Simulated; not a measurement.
# 2H-MoS₂ bilayer: how its atoms lie

2H-MoS₂ bilayer; a = 3.173 Å in the plane. This is the relaxed structure, by r²SCAN with D4 dispersion.

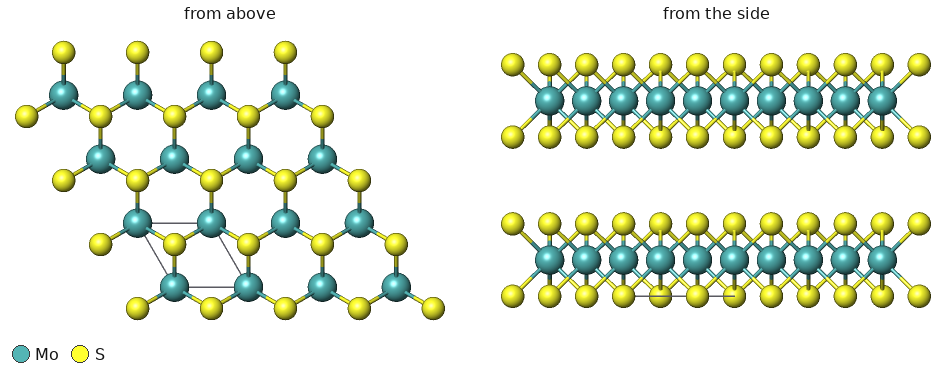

Two layers lie on one another. The gap between them, from the highest nuclei of one to the lowest of the next, measures 3.73 Å, and no bonds cross it. Atoms on its two sides lie straight above one another. Each Mo has six S neighbours, 2.40 Å away, at the corners of a trigonal prism. Seen from above, the lower neighbours of Mo hide right under the upper ones, as in any trigonal prism that stands upright.

Run time: 3.5 min on 4 threads of Arm Neoverse N1, shared host (cell relaxation, r2SCAN-D4, MoS2, 6 atoms, k-mesh 12×12×1, cutoff 500 eV).
